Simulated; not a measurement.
## Photoemission of the MXene W3C2 with S ends

Aim: core-level components, unfolded bands and work function of the MXene W3C2 with S ends. Spin–orbit coupling is left out of the bands throughout.

Method: DFT, LDA, plane-wave PAW, default files, scalar-relativistic.

## (1) The starting structure

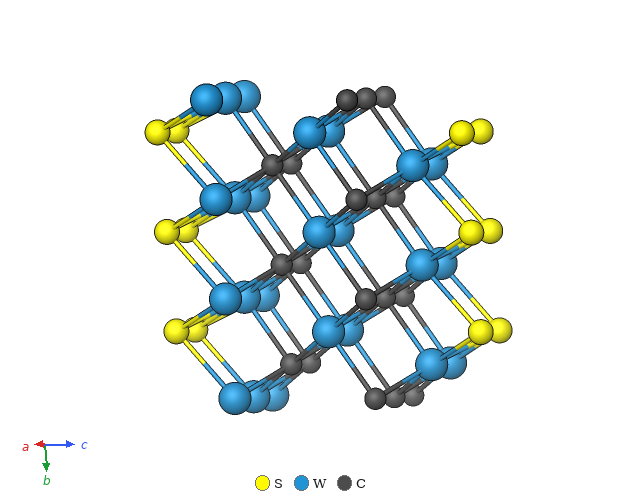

The starting structure, seen from the side, with the c axis across the page (sulfur yellow, tungsten blue, carbon dark grey). 2×3×1 cells are drawn. Some periodic images of atoms are drawn too.

The cell holds 7 atoms: 2 S, 3 W and 2 C. Its edges and angles: a = 2.930 Å, b = 2.930 Å, c = 22.800 Å, α = 90.0°, β = 90.0°, γ = 120.0°. It derives from W3C2. How the cell was made: MXene sheet; termination: S; lattice typed at the start. Regions: L1, 1 atom (1 S); L2, 1 atom (1 W); L3, 1 atom (1 C); in, 2 atoms (1 W and 1 C); rest, 2 atoms (1 W and 1 S). Vacuum lies along c.

## (2) Relaxing the atoms

Levels and vacuum steps follow bond lengths, so the atoms are relaxed first.

input.yaml reads:

```yaml
crystal:
  lattice:
    - [2.93, 0.0, 0.0]
    - [-1.465, 2.5374544331, 0.0]
    - [0.0, 0.0, 22.8]
  atoms:
    - { symbol: S, position: [0.666666667, 0.333333333, 0.671052632] }
    - { symbol: W, position: [0.333333333, 0.666666667, 0.605263158] }
    - { symbol: C, position: [0.0, 0.0, 0.552631579] }
    - { symbol: W, position: [0.666666667, 0.333333333, 0.5] }
    - { symbol: C, position: [0.333333333, 0.666666667, 0.447368421] }
    - { symbol: W, position: [0.0, 0.0, 0.394736842] }
    - { symbol: S, position: [0.666666667, 0.333333333, 0.328947368] }
kpoints:
  mp_grid: { grid: [12, 12, 1] }
scf:
  occupations: { method: fermi_dirac, width: 0.05 }
  n_extra_bands: 8
hamiltonian:
  xc: lda
  pseudopotentials: { kind: paw }
output:
  forces: true
  write_potential: true
  volumetric_format: []
relax:
  f_tol: 0.03
  max_steps: 45
  cell: { fix: [c, alpha, beta] }
```

Started as:

```bash
$ dft run input.yaml --threads 4 --pin off --max-ram 12288MiB --backend cpu --events-out ev --progress --plain --runs-dir out
```

Numbers of over 12 decimals in the logs are rounded to 6 here.

The log of the run:

```text
scf.n_extra_bands = 8 over 31 filled bands (N_el = 62.0): the run solves 39 bands
Engine: dft, x86_64-unknown-linux-gnu
Pseudopotentials: kind: paw
Pseudopotential: S, paw, valence charge 6, recommended cutoff 420 eV (normal), S.paw
Pseudopotential: W, paw, valence charge 14, recommended cutoff 420 eV (normal), W.paw
Pseudopotential: C, paw, valence charge 4, recommended cutoff 420 eV (normal), C.paw
Functional definition: SPW92
  exchange = slater_x
  correlation = pw_c
Crystal: 7 atoms, lattice volume = 169.512 Å³
Basis set: ecut = 420 eV, 3269 PW (Γ)
Bands: 39, of which v1, the nominal top of the filled ones, is band 31 counted from 1 (30 counted from 0)
Symmetry: 12 space group operations
Space group: P-3m1 (ITA 164), of the structure as read, at distance tolerance 5.5e-5 Å
k-points: 19 of 144
Non-local potential: S, projectors of the file, l = 0: 2, l = 1: 2, l = 2: 2
Non-local potential: W, projectors of the file, l = 0: 3, l = 1: 2, l = 2: 2, l = 3: 1
Non-local potential: C, projectors of the file, l = 0: 2, l = 1: 2, l = 2: 1
PAW form: soft (Blöchl's): semilocal exchange-correlation on the pseudo side does not see the compensation charge
PAW frozen core: S, regenerated for the run's functional, and the local potential with it (the file was generated under x = pbe(κ = 0.804, μ = 0.219515), c = pbe(β = 0.066725))
PAW frozen core: W, regenerated for the run's functional, and the local potential with it (the file was generated under x = pbe(κ = 0.804, μ = 0.219515), c = pbe(β = 0.066725))
PAW frozen core: C, regenerated for the run's functional, and the local potential with it (the file was generated under x = pbe(κ = 0.804, μ = 0.219515), c = pbe(β = 0.066725))
PAW one-centre angular grid: S, 110 points (default); XC on 64 Gauss nodes
PAW one-centre angular grid: W, 590 points (default); XC on 64 Gauss nodes
PAW one-centre angular grid: C, 110 points (default); XC on 64 Gauss nodes
Initial density: superposition of atomic densities (neutral atoms: chi_scale 0, normalization atom), corrected by the library's trained network
Initial wavefunctions: pseudopotential atomic-orbital guess
Functional: x = slater, c = lda
SCF iter   1: F=—  HF=-32613.656108 eV  |F-HF|=—  |Δ(HF+E_count)|=         —  Δρ=1.01e-2  dr2=1.03e0  ethr=1.77e-3  ⟨swp⟩=11.3  Hψ=4467  notcnv=0  defer=2
preconditioner: auto → LDOS  [metal: Δε(μ)=0.051 eV  Ē_g=9.326 eV  σ=0.050 eV  W_gap=0.25  n_scr=16 (ndim 8)  ℏωp=17.6 eV  f_vac=0.519  D(μ)=4.54/eV (n_scr^D=14)  β→1.0]
SCF iter   2: F=—  HF=-32613.587160 eV  |F-HF|=—  |Δ(HF+E_count)|=   6.89e-2  Δρ=3.87e-3  dr2=7.61e-2  ethr=1.67e-3  ⟨swp⟩=2.5  Hψ=1164  notcnv=0  defer=16
SCF iter   3: F=—  HF=-32613.576989 eV  |F-HF|=—  |Δ(HF+E_count)|=   1.02e-2  Δρ=1.37e-3  dr2=1.26e-2  ethr=1.23e-4  ⟨swp⟩=2.7  Hψ=1330  notcnv=0  defer=16
SCF iter   4: F=—  HF=-32613.575555 eV  |F-HF|=—  |Δ(HF+E_count)|=   1.43e-3  Δρ=2.84e-4  dr2=3.91e-4  ethr=2.04e-5  ⟨swp⟩=2.4  Hψ=1110  notcnv=0  defer=16
SCF iter   5: F=—  HF=-32613.575530 eV  |F-HF|=—  |Δ(HF+E_count)|=   2.49e-5  Δρ=8.04e-5  dr2=1.52e-5  ethr=6.31e-7  ⟨swp⟩=3.2  Hψ=1570  notcnv=0  defer=16
SCF iter   6: F=—  HF=-32613.575537 eV  |F-HF|=—  |Δ(HF+E_count)|=   7.39e-6  Δρ=1.95e-5  dr2=5.72e-7  ethr=2.45e-8  ⟨swp⟩=2.7  Hψ=1500  notcnv=0  defer=16
SCF iter   7: F=-32613.575538 eV  HF=-32613.575538 eV  |F-HF|=6.22e-9  |Δ(HF+E_count)|=   3.95e-7  Δρ=4.76e-6  dr2=4.13e-8  ethr=1.61e-10  ⟨swp⟩=14.3  Hψ=7273  notcnv=0
SCF 1 converged in 7 iterations: F = -32613.575538 eV  dr2 = 4.13e-8
  greatest PAW one-centre occupation: 1.000 electrons in one spin orbital (limit 2), on the W atom at site 3 (counted from 0), in its partial waves of l = 0
relax step   1: F+E_penalty+E_count = -32613.57553758 eV  Δ(F+E_penalty+E_count) = +0.000e0 eV  max|allowed force component| = 4.780e0 eV/Å  Δτ_max = 0.0000 Å  P = +25.629 GPa  Ω = 169.512 Å³  fix = [c, alpha, beta]  reactions: c +25.474 GPa  (7 SCF iters, dr2 threshold 1.00e-7 eV, accepted)
Crystal: 7 atoms, lattice volume = 186.439 Å³
Basis set: ecut = 420 eV, 3641 PW (Γ)
Initial density: handed on by an earlier stage of this run
Initial wavefunctions: those handed on with the density
iter 1 solved again at ethr=2.73e-3 eV; its pass at ethr=3.10e-3 eV (dr2=1.69e0 eV) is discarded
SCF iter   1: F=—  HF=-32615.823710 eV  |F-HF|=—  |Δ(HF+E_count)|=         —  Δρ=1.64e-2  dr2=1.72e0  ethr=2.73e-3  ⟨swp⟩=1.0  Hψ=4779  notcnv=0
preconditioner: auto → LDOS  [metal: Δε(μ)=0.037 eV  Ē_g=8.436 eV  σ=0.050 eV  W_gap=0.18  n_scr=16 (ndim 8)  ℏωp=16.8 eV  f_vac=0.507  D(μ)=3.65/eV (n_scr^D=12)  β→1.0]
SCF iter   2: F=—  HF=-32615.631283 eV  |F-HF|=—  |Δ(HF+E_count)|=   1.92e-1  Δρ=6.72e-3  dr2=1.19e-1  ethr=2.73e-3  ⟨swp⟩=2.9  Hψ=1262  notcnv=0
SCF iter   3: F=—  HF=-32615.603197 eV  |F-HF|=—  |Δ(HF+E_count)|=   2.81e-2  Δρ=2.28e-3  dr2=2.36e-2  ethr=1.92e-4  ⟨swp⟩=3.2  Hψ=1532  notcnv=0  defer=13
SCF iter   4: F=—  HF=-32615.597393 eV  |F-HF|=—  |Δ(HF+E_count)|=   5.80e-3  Δρ=4.35e-4  dr2=9.04e-4  ethr=3.81e-5  ⟨swp⟩=3.2  Hψ=1320  notcnv=0  defer=13
SCF iter   5: F=—  HF=-32615.597321 eV  |F-HF|=—  |Δ(HF+E_count)|=   7.23e-5  Δρ=1.06e-4  dr2=4.69e-5  ethr=1.46e-6  ⟨swp⟩=2.3  Hψ=1223  notcnv=0  defer=13
SCF iter   6: F=—  HF=-32615.597312 eV  |F-HF|=—  |Δ(HF+E_count)|=   8.49e-6  Δρ=3.05e-5  dr2=2.52e-6  ethr=7.56e-8  ⟨swp⟩=2.7  Hψ=1376  notcnv=0  defer=13
SCF iter   7: F=-32615.597312 eV  HF=-32615.597312 eV  |F-HF|=1.25e-8  |Δ(HF+E_count)|=   9.10e-8  Δρ=6.89e-6  dr2=5.40e-8  ethr=1.13e-9  ⟨swp⟩=13.9  Hψ=7089  notcnv=0
SCF 2 converged in 7 iterations: F = -32615.597312 eV  dr2 = 5.40e-8
relax step   2: F+E_penalty+E_count = -32615.59731199 eV  Δ(F+E_penalty+E_count) = -2.022e0 eV  max|allowed force component| = 7.405e-1 eV/Å  Δτ_max = 0.1401 Å  P = +2.134 GPa  Ω = 186.439 Å³  energy of the carried Pulay correction = -1.032e-2 eV  fix = [c, alpha, beta]  reactions: c +0.763 GPa  (7 SCF iters, dr2 threshold 7.00e-7 eV, accepted)
Crystal: 7 atoms, lattice volume = 193.853 Å³
Basis set: ecut = 420 eV, 3761 PW (Γ)
iter 1 solved again at ethr=2.20e-4 eV; its pass at ethr=3.10e-3 eV (dr2=1.37e-1 eV) is discarded
SCF iter   1: F=—  HF=-32615.642492 eV  |F-HF|=—  |Δ(HF+E_count)|=         —  Δρ=6.86e-3  dr2=1.39e-1  ethr=2.20e-4  ⟨swp⟩=1.7  Hψ=4800  notcnv=0
preconditioner: auto → LDOS  [metal: Δε(μ)=0.073 eV  Ē_g=8.297 eV  σ=0.050 eV  W_gap=0.35  n_scr=16 (ndim 8)  ℏωp=16.4 eV  f_vac=0.517  D(μ)=2.56/eV (n_scr^D=10)  β→1.0]
SCF iter   2: F=—  HF=-32615.629681 eV  |F-HF|=—  |Δ(HF+E_count)|=   1.28e-2  Δρ=3.56e-3  dr2=6.61e-2  ethr=2.20e-4  ⟨swp⟩=2.9  Hψ=1255  notcnv=0
[...]
SCF 3 converged in 6 iterations: F = -32615.619598 eV  dr2 = 9.83e-8
relax step   3: F+E_penalty+E_count = -32615.61959785 eV  Δ(F+E_penalty+E_count) = -2.229e-2 eV  max|allowed force component| = 3.958e-1 eV/Å  Δτ_max = 0.0998 Å  P = +0.450 GPa  Ω = 193.853 Å³  energy of the carried Pulay correction = -1.454e-2 eV  fix = [c, alpha, beta]  reactions: c +2.166 GPa  (6 SCF iters, dr2 threshold 7.00e-7 eV, accepted)
[...]
relax step   4: F+E_penalty+E_count = -32615.65135344 eV  Δ(F+E_penalty+E_count) = -3.176e-2 eV  max|allowed force component| = 1.996e-1 eV/Å  Δτ_max = 0.0630 Å  P = +0.142 GPa  Ω = 191.058 Å³  energy of the carried Pulay correction = -1.297e-2 eV  fix = [c, alpha, beta]  reactions: c +0.147 GPa  (6 SCF iters, dr2 threshold 7.00e-7 eV, accepted)
[...]
relax step   5: F+E_penalty+E_count = -32615.65441881 eV  Δ(F+E_penalty+E_count) = -3.065e-3 eV  max|allowed force component| = 3.844e-2 eV/Å  Δτ_max = 0.0123 Å  P = -0.009 GPa  Ω = 191.183 Å³  energy of the carried Pulay correction = -1.304e-2 eV  fix = [c, alpha, beta]  reactions: c -0.047 GPa  (5 SCF iters, dr2 threshold 7.00e-7 eV, accepted)
[...]
relax step   6: F+E_penalty+E_count = -32615.65451568 eV  Δ(F+E_penalty+E_count) = -9.687e-5 eV  max|allowed force component| = 2.776e-3 eV/Å  Δτ_max = 0.0019 Å  P = -0.022 GPa  Ω = 191.160 Å³  energy of the carried Pulay correction = -1.303e-2 eV  fix = [c, alpha, beta]  reactions: c -0.067 GPa  (4 SCF iters, dr2 threshold 9.24e-8 eV, accepted)
[...]
relax step   7: F+E_penalty+E_count = -32615.67741168 eV  Δ(F+E_penalty+E_count) = -2.290e-2 eV  max|allowed force component| = 3.821e-3 eV/Å  Δτ_max = 0.0000 Å  P = +0.105 GPa  Ω = 191.160 Å³  fix = [c, alpha, beta]  reactions: c -0.014 GPa  stress off target by 1.64e-1 GPa on what of the cell is left free  SCF on the basis re-selected at this cell (its energy is not comparable with the rows above)  (7 SCF iters)
[...]
relax step   8: F+E_penalty+E_count = -32615.67741643 eV  Δ(F+E_penalty+E_count) = -4.757e-6 eV  max|allowed force component| = 1.510e-3 eV/Å  Δτ_max = 0.0037 Å  P = +0.013 GPa  Ω = 191.478 Å³  energy of the carried Pulay correction = -1.807e-4 eV  fix = [c, alpha, beta]  reactions: c +0.004 GPa  (4 SCF iters, dr2 threshold 6.74e-8 eV, accepted)
iter 1 solved again at ethr=2.79e-7 eV; its pass at ethr=3.10e-3 eV (dr2=1.73e-4 eV) is discarded
SCF iter   1: F=—  HF=-32615.677636 eV  |F-HF|=—  |Δ(HF+E_count)|=         —  Δρ=1.85e-5  dr2=5.24e-8  ethr=2.79e-7  ⟨swp⟩=4.6  Hψ=6721  notcnv=0
eigensolver tolerance schedule: the retry pair's looser diagonalisation over-reported the residual by 3303.90 of it (diagonalisation noise at 0.42 of the residual, at the tolerance the schedule requests for it); recorded, not acted on — ethr = c·dr2/N_el stays at c = 1.0e-1
preconditioner: auto → LDOS  [metal: Δε(μ)=0.060 eV  Ē_g=8.305 eV  σ=0.050 eV  W_gap=0.27  n_scr=16 (ndim 8)  ℏωp=16.5 eV  f_vac=0.511  D(μ)=2.74/eV (n_scr^D=10)  β→1.0]
SCF iter   2: F=—  HF=-32615.677587 eV  |F-HF|=—  |Δ(HF+E_count)|=   4.87e-5  Δρ=2.87e-6  dr2=1.91e-8  ethr=8.45e-11  ⟨swp⟩=4.6  Hψ=2347  notcnv=0
SCF iter   3: F=—  HF=-32615.677586 eV  |F-HF|=—  |Δ(HF+E_count)|=   1.00e-6  Δρ=1.10e-6  dr2=1.25e-9  ethr=3.07e-11  ⟨swp⟩=2.3  Hψ=1262  notcnv=0
SCF iter   4: F=—  HF=-32615.677587 eV  |F-HF|=—  |Δ(HF+E_count)|=   9.81e-7  Δρ=2.20e-7  dr2=1.88e-10  ethr=2.02e-12  ⟨swp⟩=3.3  Hψ=1640  notcnv=0
SCF iter   5: F=-32615.677587 eV  HF=-32615.677587 eV  |F-HF|=1.86e-10  |Δ(HF+E_count)|=   1.38e-8  Δρ=5.80e-8  dr2=1.34e-11  ethr=1.00e-12  ⟨swp⟩=12.3  Hψ=5060  notcnv=0
SCF 9 converged in 5 iterations: F = -32615.677587 eV  dr2 = 1.34e-11
relax step   9: F+E_penalty+E_count = -32615.67758735 eV  Δ(F+E_penalty+E_count) = -1.709e-4 eV  max|allowed force component| = 1.492e-3 eV/Å  Δτ_max = 0.0000 Å  P = +0.014 GPa  Ω = 191.478 Å³  fix = [c, alpha, beta]  reactions: c +0.004 GPa  stress off target by 1.87e-2 GPa on what of the cell is left free  SCF on the basis re-selected at this cell (its energy is not comparable with the rows above)  (5 SCF iters)
basis re-selected at this cell: Δ(F+E_penalty+E_count) = -1.709e-4 eV, ΔP = +0.000 GPa vs the last step (what re-selecting the basis moved, of the pressure what is left beyond the Pulay correction that the steps carried, after the strain that the cell walked since its last selection, with what the two solves' SCF thresholds leave and, on support functions, any second-order correction that the steps lacked; it is no m [...]
WARN: The output density's exchange-correlation potential varies sharply where the density is thin. Do not read a vacuum level from v_tot or v_xc, or from such a field of the output density. On a cell that repeats whose density bears no net charge and no dipole along the vacuum's axis use v_es (v_loc + v_h of the components); under efield.dipole_correction with no amplitude use v_es + v_field, which holds any externa [...]
SCF converged after 5 iterations
Free energy (F): -32615.677587 eV
Harris-Foulkes:  -32615.677587 eV  (|F-HF|=1.86e-10)
Internal energy: -32615.655628 eV  (E = F + TS)
E sigma→0 (E₀):  -32615.666608 eV
Entropy (-TS):   -0.021959 eV (-3.137 meV/atom)
Fermi energy:    5.479564 eV
--- Per-component energies (eV) ---
  E_band       = -1071.240559
  E_kinetic    = 1759.907095
  E_local      = -64076.531551  (includes V_loc(G=0)·N_el)
  E_nonlocal   = 132.239545
  E_hartree    = 31274.040281
  E_xc         = -1088.775761
  E_vxc        = -1018.240395  (∫ρ·V_xc dr)
  E_paw        = -26249.851370  (= ΣΔE_a)
  E_vpaw       = -416.695220  (= ΣTr[D̂ρ^β])
  E_aug_tail   = -0.000191  (compensation charges beyond the density's cutoff)
  E_ewald      = 25632.034804
  E_core_change = 1.281519  (= ΣΔE_core)
  E_smearing   = -0.021959  (= −TS)
  E_closure    = -0.000000  (closes the sum)
  Σ components = -32615.677587   (vs F -32615.677587, Δ=0.00e0)
--- Forces (eV/Å), atoms counted from 1 ---
  atom   1  S     -0.00000000     0.00000000     0.00010200
  atom   2  W      0.00000000     0.00000000     0.00149170
  atom   3  C      0.00000000    -0.00000000     0.00011000
  atom   4  W      0.00000000    -0.00000000     0.00000000
  atom   5  C      0.00000000     0.00000000    -0.00011000
  atom   6  W      0.00000000    -0.00000000    -0.00149170
  atom   7  S     -0.00000000    -0.00000000    -0.00010200
  max |Σ_I F_I| component: 1.62e-17 eV/Å
--- Stress (GPa, compression-positive) ---
        0.018687       0.000000      -0.000000
        0.000000       0.018687      -0.000000
        0.000000      -0.000000       0.003690
  P = ⅓ Tr σ = 0.0137 GPa (0.137 kbar)
--- Band table (eV; the first three rows and the last of 19) ---
  k-point 0: bands = [... 27 lower, 3.1701, 3.4349, 4.3795, 4.3795, 4.8825, 4.8825, 5.6721, 6.0520, ... 4 higher]
  k-point 1: bands = [... 27 lower, 2.9973, 3.3885, 4.2946, 4.3107, 4.9892, 5.3161, 5.8414, 6.0819, ... 4 higher]
  k-point 2: bands = [... 27 lower, 2.7621, 2.9532, 4.1432, 4.2352, 5.1469, 5.9702, 5.9989, 6.2836, ... 4 higher]
  k-point 18: bands = [... 27 lower, 1.0362, 4.8072, 4.9623, 4.9623, 6.1033, 6.1033, 6.3262, 6.9937, ... 4 higher]
--- Relaxed structure (7 steps of the walk, 7 accepted, 2 SCFs on fresh bases) ---
  F+E_penalty+E_count = -32615.67758735 eV   max|allowed force component| = 1.492e-3 eV/Å   (the final SCF, on the basis selected at the relaxed cell)
  cell:  # Å, volume = 191.4782 Å³
    - [3.114060, 0, 0]
    - [-1.557030, 2.696855, 0]
    - [0, 0, 22.8]
  atoms:
    - { symbol: S, position: [0.666667, 0.333333, 0.675589] }
    - { symbol: W, position: [0.333333, 0.666667, 0.604315] }
    - { symbol: C, position: [1.2084060123489919e-17, -2.907726968487034e-17, 0.552892] }
    - { symbol: W, position: [0.666667, 0.333333, 0.5] }
    - { symbol: C, position: [0.333333, 0.666667, 0.447108] }
    - { symbol: W, position: [1.2084060123489904e-17, -2.907726968487037e-17, 0.395685] }
    - { symbol: S, position: [0.666667, 0.333333, 0.324411] }
```

The job ended after 32 s (4 threads of Intel Xeon Platinum 8175M at 2.50GHz (Skylake/Cascade Lake), shared host; peak memory 0.68 GiB; 2 min of CPU time).

Step by step:

| step | energy less that of the first step (eV) | largest force component (eV/Å) | pressure (GPa) | volume (Å³) |
| --- | --- | --- | --- | --- |
| 1 | 0.0000 | 4.7805 | 25.63 | 169.51 |
| 2 | -2.0218 | 0.7405 | 2.13 | 186.44 |
| 3 | -2.0441 | 0.3958 | 0.45 | 193.85 |
| 4 | -2.0758 | 0.1996 | 0.14 | 191.06 |
| 5 | -2.0789 | 0.0384 | -0.01 | 191.18 |
| 6 | -2.0790 | 0.0028 | -0.02 | 191.16 |
| 7* | -2.1019 | 0.0038 | 0.10 | 191.16 |
| 8 | -2.1019 | 0.0015 | 0.01 | 191.48 |
| 9* | -2.1020 | 0.0015 | 0.01 | 191.48 |

Relaxation steps marked * repeat the geometry before them on a plane-wave basis chosen anew for their cell, so energy and pressure can jump there.

Forces are held to the 12 operations that the run works with; a distortion that breaks them can't arise in this run.

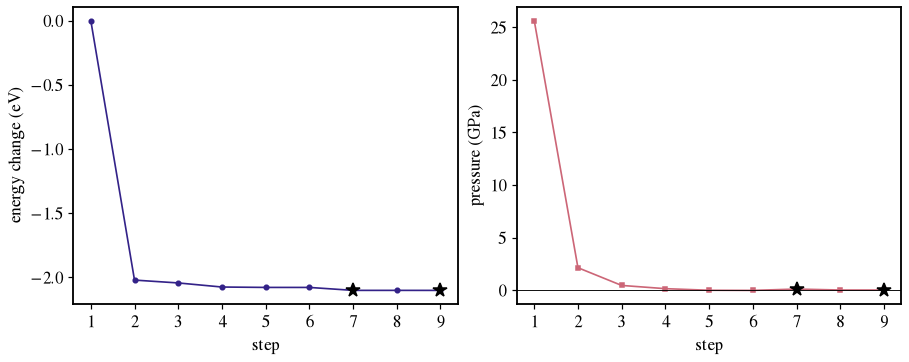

Energy and pressure along the relaxation. Stars mark steps on a basis chosen anew.

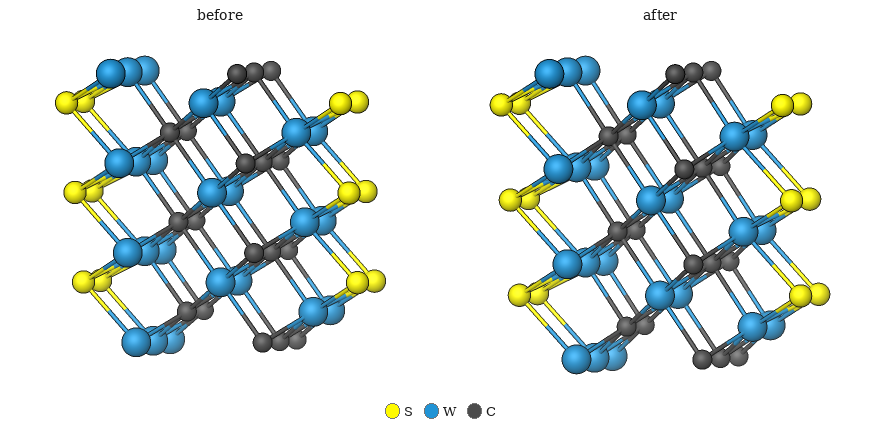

Before and after, at one scale.

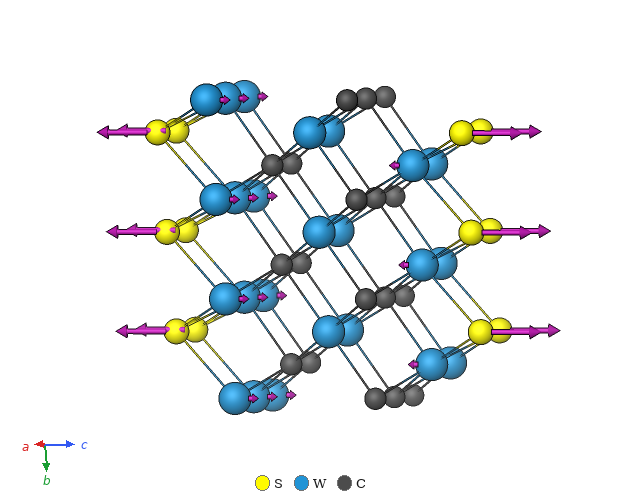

Displacements in the relaxation, exaggerated, measured against the changing cell; the longest in the cell stands for 0.10 Å. 2×3×1 cells are drawn. Some periodic images of atoms are drawn too.

| cell as run | before | after | change |
| --- | --- | --- | --- |
| a (Å) | 2.930 | 3.114 | +6.3 % |
| b (Å) | 2.930 | 3.114 | +6.3 % |

The atoms that moved most (Å, along periodic axes as changes of fractional coordinates times the final cell, across vacuum about the mean position):

| atom | dx | dy | dz | length |
| --- | --- | --- | --- | --- |
| S1 | 0.000 | 0.000 | 0.103 | 0.103 |
| S7 | 0.000 | 0.000 | -0.103 | 0.103 |
| W2 | 0.000 | 0.000 | -0.022 | 0.022 |
| W6 | 0.000 | 0.000 | 0.022 | 0.022 |
| C5 | 0.000 | 0.000 | -0.006 | 0.006 |
| C3 | 0.000 | 0.000 | 0.006 | 0.006 |

Numbers from this step:

- free energy: -32615.6776 eV
- energy at zero smearing: -32615.6666 eV
- smearing term TS: 0.02196 eV
- Fermi energy: 5.480 eV
- symmetry operations: 12
- pressure: 0.01369 GPa
- work function, upper face: 5.007 eV
- work function, lower face: 5.007 eV

The relaxation ends with a largest force component of 0.0015 eV/Å.

(Part 1 of 4 ends here.)

[Logs are printed without paths, hosts, clocks, repeated set-up lines and the standing remarks that a program may print on its own settings, such as how far it seeks lower states.]

[Hosts, paths, dates, database ids (printed as entryN), source tags and the programs' standing remarks are cut or masked in the printed files.]

[Maps of the electrostatic potential energy from the program leave out the sawtooth potential of an applied field or a dipole correction, so their vacuum need not be flat; work functions include it.]
